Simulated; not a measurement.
# CH4AlFGe (SMILES [F][Al]1[CH2][GeH2]1): what the fields show

| atom | x (Å) | y (Å) | z (Å) |
| --- | --- | --- | --- |
| F | -1.5640 | 0.9089 | 2.5748 |
| Al | -0.6418 | 0.4492 | 1.1332 |
| C | 0.9188 | 0.3987 | 0.0058 |
| Ge | -0.1700 | -0.7262 | -1.0188 |
| H | 1.2027 | 1.3428 | -0.5087 |
| H | 1.8105 | -0.1389 | 0.4519 |
| H | -1.1793 | -0.0644 | -2.0250 |
| H | -0.2848 | -2.2271 | -0.6691 |

Method: SCF PBE, Gaussian basis.

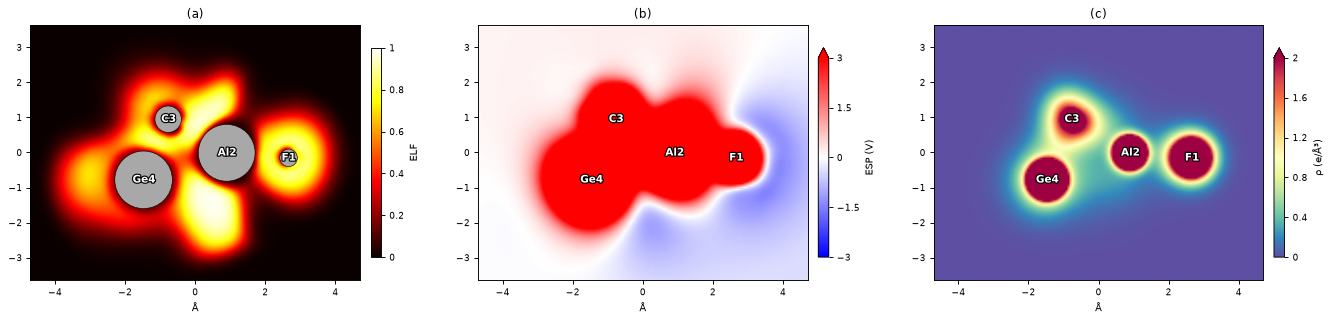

Figure 1. (a) electron localisation function; (b) electrostatic potential; (c) total electron density on the plane of atoms F1, Al2 and C3. Grey discs cover the atomic cores in the ELF map.

Q: What do the fields say about this system?

A: Atoms in the plane: F, Al, C and Ge.
Al–F (1.77 Å): ρ is about 0.69 e/Å³ halfway; the ELF peaks at about 0.80 in the valence shell of F, 0.6 Å from its nucleus, and is about 0.40 at the midpoint.
C–Ge (1.87 Å): ρ at the midpoint is about 0.95 e/Å³; the ELF peaks at about 0.85 in the valence shell of C, 0.7 Å from its nucleus, and is about 0.60 at the midpoint.
C–Al (1.93 Å): ρ at the midpoint is about 0.72 e/Å³; the ELF peaks at about 0.90 between the atoms (a polar covalent bond).
Al–Ge (2.50 Å): ρ at the midpoint is about 0.39 e/Å³, with its minimum of 0.35 e/Å³ about 0.9 Å from Al; the ELF reaches about 0.55 near the midpoint.
The ELF also peaks beside F1, away from the bonds: lone-pair regions.
In this plane, outside the dense part of the molecule, the potential is most negative (−1.5 V) near F1.

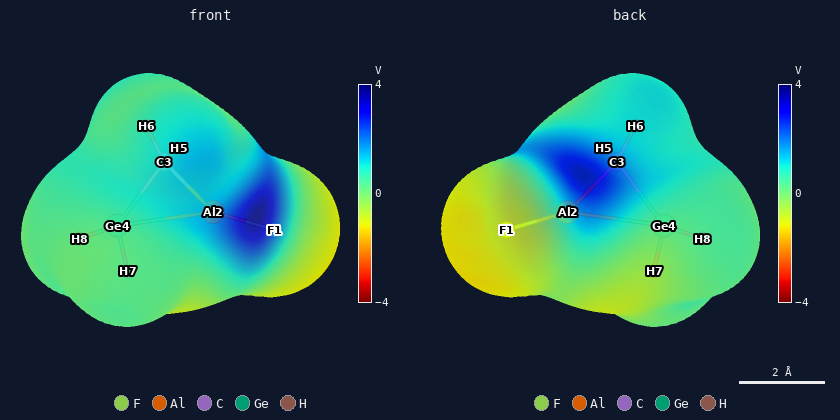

Figure 2. The electrostatic potential painted on the density surface at 0.002 e/bohr³, seen from the front and from behind; the colour scale runs from red (negative) to blue (positive).

Q: Which sites attract a positive test charge, and which a negative one?

A: A positive charge is drawn to the negative regions and a negative charge to the positive ones. The most negative region (about −1.3 V) lies over F1, the most positive (about +3.4 V) over Al2.

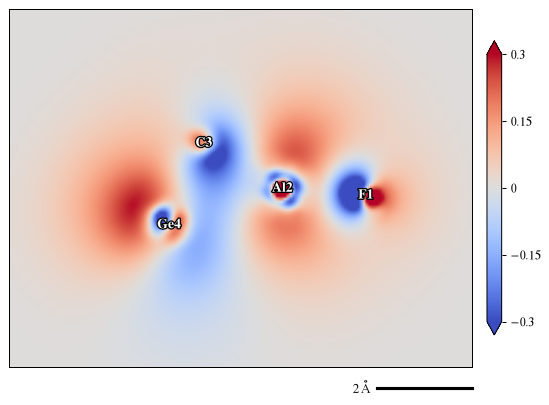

Figure 3. The LUMO on the plane of atoms C3, Al2 and Ge4 (values in Å⁻³ᐟ²; the overall sign is arbitrary).

Q: Where does this orbital lie, and at what energy?

A: By Hirshfeld shares it lies mainly on Al2 (about 45 %), Ge4 (about 30 %), F1 (about 10 %) and C3 (about 10 %). Its energy is −2.83 eV.

Time and hardware: the run behind this (8 atoms in its input) took 4.4 s of wall time on one thread of Arm Neoverse V2. The host was shared, so the time is rough. The program was a development build.
